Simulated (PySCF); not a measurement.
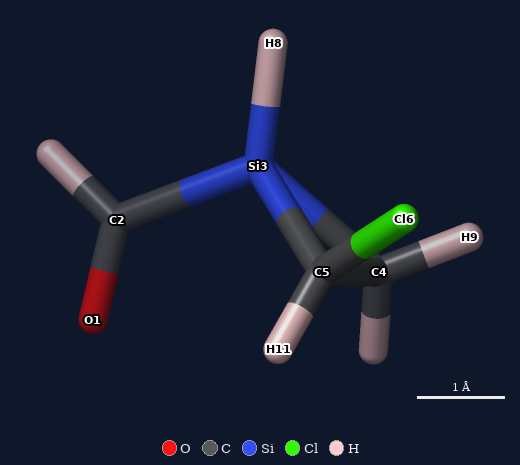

*The structure as given in the input (stick view, seen at a tilt; atoms are numbered from 1 in the order of the input).*

Bond lengths as drawn: C–C 1.50 Å, C–Cl 1.77 Å, C–H 1.06 to 1.12 Å, C–O 1.19 Å, C–Si 1.85 to 1.91 Å and H–Si 1.44 Å.

Geometry relaxation of C3H5ClOSi

The run: geometry relaxation of C3H5ClOSi. Method and program: PBE0-D3(BJ)/def2-SVP geometry optimisation, gas phase (PySCF 2.14.0).

### Input
```
{"job": {"xc": "PBE0", "basis": "def2-SVP", "d3": "d3bj", "grid": 1, "shake": 0.01, "kind": "geom"}, "charge": 0, "multiplicity": 1}
O      2.269940     0.218080    -1.143200
C      1.917320    -0.652750    -0.405570
Si     0.165760    -0.766320     0.337480
C     -1.130460     0.143150    -0.625180
C     -0.659920     0.926660     0.561430
Cl    -1.807430     1.175150     1.883860
H      2.664420    -1.437590    -0.133840
H     -0.105160    -1.846850     1.245450
H     -2.184480    -0.205900    -0.529610
H     -0.946410     0.563620    -1.581530
H     -0.145460     1.856900     0.375040
```

The first line tells a small driver script what to run in PySCF; the rest is the geometry in Å.

Run as:
```bash
OMP_NUM_THREADS=1 python <driver script> task.json out
```

### What the program printed
```
step   0  E = -941.30959688  max force = 0.031974
step   1  E = -941.31373097  max force = 0.007284
step   2  E = -941.31412474  max force = 0.000942
step   3  E = -941.31424916  max force = 0.002010
step   4  E = -941.31427299  max force = 0.001490
step   5  E = -941.31429733  max force = 0.000601
step   6  E = -941.31430071  max force = 0.000273
optimisation converged
```

### Trajectory as extended XYZ (Å, eV, eV/Å), 7 frames, from step=0 to step=6
```
11
Properties=species:S:1:pos:R:3:forces:R:3 step=0 energy=-25614.33880
O     2.2699    0.2181   -1.1432   -0.0809   1.0048  -0.6940
C     1.9173   -0.6528   -0.4056    0.1443  -0.8089   0.4932
Si    0.1658   -0.7663    0.3375    0.3950   1.1238  -0.5452
C    -1.1305    0.1431   -0.6252   -1.6442  -0.7140   0.8973
C    -0.6599    0.9267    0.5614   -0.0748  -0.3057   0.5379
Cl   -1.8074    1.1751    1.8839   -0.0933  -0.0786   0.0506
H     2.6644   -1.4376   -0.1338    0.0666  -0.3337   0.2291
H    -0.1052   -1.8469    1.2454   -0.2861  -0.6847   0.5428
H    -2.1845   -0.2059   -0.5296    0.5670   0.0331  -0.0933
H    -0.9464    0.5636   -1.5815    0.4650   0.4330  -1.2376
H    -0.1455    1.8569    0.3750    0.5413   0.3309  -0.1809
11
Properties=species:S:1:pos:R:3:forces:R:3 step=1 energy=-25614.45130
O     1.9963    0.5792   -1.0420   -0.0403  -0.0560   0.0549
C     1.7040   -0.3268   -0.2990    0.0201   0.1608  -0.1136
Si   -0.0672   -0.4792    0.3924   -0.1248  -0.1884   0.1874
C    -1.4692    0.2778   -0.5831    0.2182   0.1774  -0.3746
C    -1.0475    1.1079    0.6100    0.0748   0.1056   0.0294
Cl   -2.2109    1.3088    1.9207    0.0427  -0.0029   0.0050
H     2.4731   -1.0888    0.0002    0.0300  -0.0233   0.0113
H    -0.3647   -1.6135    1.3017    0.0202  -0.0032  -0.0192
H    -2.4392   -0.2160   -0.5130   -0.1524  -0.0722   0.0373
H    -1.2658    0.7080   -1.5777   -0.0277  -0.0702   0.1984
H    -0.5235    2.0462    0.3885   -0.0609  -0.0278  -0.0162
11
Properties=species:S:1:pos:R:3:forces:R:3 step=2 energy=-25614.46201
O     1.9276    0.6099   -1.0311   -0.0101  -0.0127   0.0248
C     1.6773   -0.3138   -0.2959   -0.0030  -0.0092   0.0029
Si   -0.0844   -0.5102    0.4130   -0.0035  -0.0325   0.0212
C    -1.4531    0.2731   -0.5903   -0.0334   0.0217  -0.0412
C    -1.0271    1.1021    0.6067    0.0055  -0.0290  -0.0120
Cl   -2.1843    1.3257    1.9180   -0.0234   0.0165  -0.0043
H     2.4720   -1.0581   -0.0148    0.0365   0.0298  -0.0290
H    -0.3897   -1.6430    1.3206    0.0121   0.0052  -0.0154
H    -2.4365   -0.2071   -0.5297   -0.0023   0.0484   0.0235
H    -1.2281    0.6964   -1.5770    0.0233  -0.0311   0.0263
H    -0.4882    2.0288    0.3792   -0.0018  -0.0070   0.0032
11
Properties=species:S:1:pos:R:3:forces:R:3 step=3 energy=-25614.46540
O     1.8532    0.6445   -1.0113    0.0744   0.0281  -0.0360
C     1.6583   -0.3048   -0.2931   -0.0771  -0.0640   0.0846
Si   -0.0953   -0.5434    0.4289   -0.0003   0.0052  -0.0138
C    -1.4406    0.2635   -0.5899   -0.1034  -0.0283   0.1010
C    -1.0092    1.0871    0.6096   -0.0526  -0.0083  -0.0367
Cl   -2.1824    1.3614    1.8973   -0.0079  -0.0189  -0.0029
H     2.4870   -1.0225   -0.0410    0.0107   0.0529  -0.0479
H    -0.4046   -1.6777    1.3313    0.0022  -0.0072   0.0000
H    -2.4430   -0.1807   -0.5406    0.0595   0.0299   0.0210
H    -1.1889    0.6769   -1.5708    0.0480   0.0080  -0.0777
H    -0.4492    1.9993    0.3784    0.0464   0.0026   0.0083
11
Properties=species:S:1:pos:R:3:forces:R:3 step=4 energy=-25614.46605
O     1.8523    0.6552   -1.0052   -0.0527   0.0488  -0.0110
C     1.6504   -0.2966   -0.2917    0.0620  -0.0766   0.0386
Si   -0.1010   -0.5525    0.4322    0.0170   0.0442  -0.0435
C    -1.4403    0.2607   -0.5896   -0.0505   0.0099   0.0619
C    -1.0070    1.0826    0.6094   -0.0519   0.0089  -0.0258
Cl   -2.1839    1.3659    1.8917   -0.0015  -0.0160  -0.0057
H     2.4861   -1.0078   -0.0487   -0.0162  -0.0116   0.0077
H    -0.4104   -1.6885    1.3323    0.0160  -0.0049  -0.0024
H    -2.4460   -0.1723   -0.5407    0.0198   0.0018   0.0111
H    -1.1786    0.6678   -1.5717    0.0269  -0.0007  -0.0425
H    -0.4361    1.9892    0.3806    0.0312  -0.0037   0.0116
11
Properties=species:S:1:pos:R:3:forces:R:3 step=5 energy=-25614.46671
O     1.8472    0.6584   -0.9980    0.0020   0.0244  -0.0082
C     1.6526   -0.2980   -0.2879   -0.0131  -0.0113   0.0053
Si   -0.1013   -0.5502    0.4296    0.0242  -0.0101  -0.0054
C    -1.4414    0.2625   -0.5912    0.0152   0.0309  -0.0110
C    -1.0089    1.0841    0.6071   -0.0094   0.0057  -0.0022
Cl   -2.1856    1.3585    1.8913   -0.0035   0.0003  -0.0061
H     2.4896   -1.0081   -0.0488   -0.0052  -0.0106   0.0070
H    -0.4100   -1.6874    1.3287    0.0050  -0.0017   0.0010
H    -2.4450   -0.1723   -0.5393   -0.0159  -0.0105  -0.0004
H    -1.1779    0.6660   -1.5761   -0.0004  -0.0092   0.0128
H    -0.4338    1.9900    0.3833    0.0011  -0.0078   0.0072
11
Properties=species:S:1:pos:R:3:forces:R:3 step=6 energy=-25614.46680
O     1.8478    0.6625   -0.9942    0.0033   0.0009   0.0032
C     1.6524   -0.2966   -0.2874   -0.0049   0.0100   0.0000
Si   -0.1006   -0.5505    0.4290    0.0028  -0.0099   0.0057
C    -1.4406    0.2631   -0.5918    0.0042   0.0141  -0.0089
C    -1.0101    1.0833    0.6079   -0.0075   0.0022  -0.0029
Cl   -2.1906    1.3577    1.8884    0.0009  -0.0025  -0.0017
H     2.4883   -1.0083   -0.0492   -0.0012  -0.0053  -0.0007
H    -0.4080   -1.6893    1.3265    0.0038  -0.0015  -0.0010
H    -2.4442   -0.1730   -0.5411   -0.0003  -0.0022  -0.0027
H    -1.1753    0.6660   -1.5762   -0.0020  -0.0026   0.0065
H    -0.4336    1.9888    0.3868    0.0010  -0.0031   0.0025
```

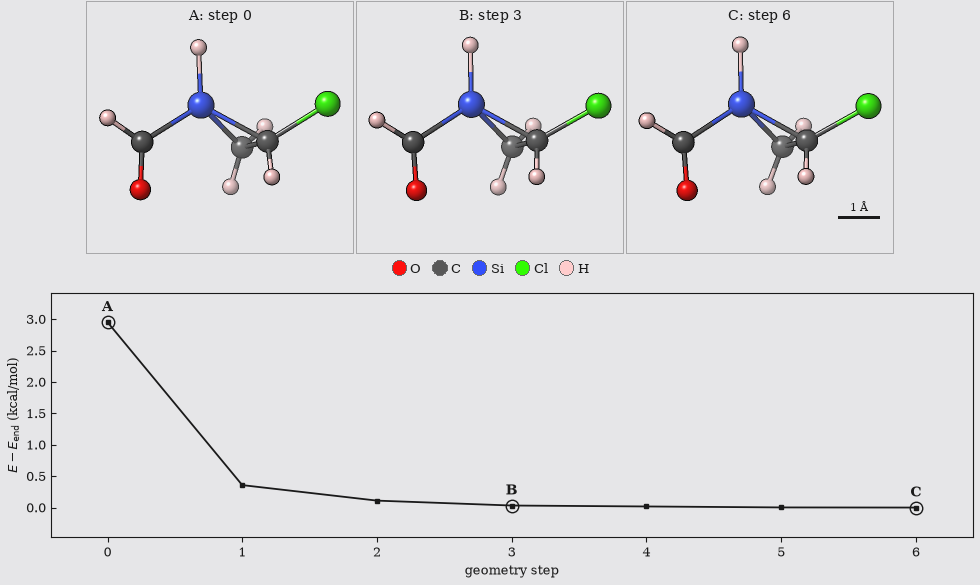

*Frames of the relaxation (ball-and-stick view, seen at a tilt) above the curves, on which the letters mark them (steps are counted from 0).*

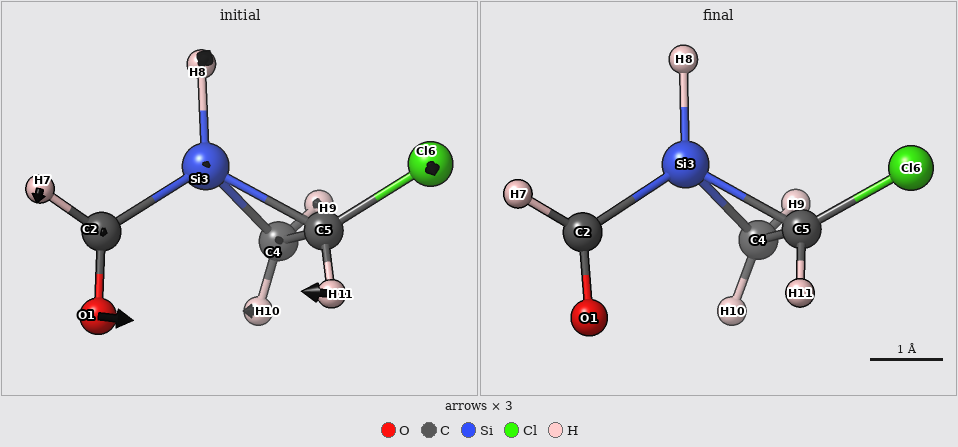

*Before (left) and after (right) the relaxation, at one scale (ball-and-stick view, seen at a tilt). The black arrows give the displacements, magnified 3 times.*

The largest move after the best rigid fit is that of O1, 0.17 Å. By element the largest moves are O 0.17 Å, H 0.15 Å, Cl 0.08 Å, C 0.03 Å, Si 0.03 Å. Among the contacts that change: Si3–H8 1.437 → 1.482 Å, C4–H10 1.061 → 1.096 Å, C4–H9 1.114 → 1.095 Å, Si3–C5 1.897 → 1.878 Å. Among the angles that change: Si3–C5–H11 122.8° → 116.4°, O1–C2–Si3 123.7° → 118.3°, Si3–C4–H10 122.8° → 118.5°. Over 6 geometry steps the energy falls by 2.95 kcal/mol. The largest force component goes from 1.6 to 0.014 eV/Å. (Atoms are counted from 1 in the order of the input.)

### Summary

- outcome: converged
- total energy: −941.314301 hartree
- dipole moment: 2.03 D
- point group: C1
- hardware: 1 CPU thread, shared host
- wall time: 44 s
- peak memory: 0.48 GiB

Hardware used: one thread of Arm Neoverse V1. The machine was shared with other jobs.
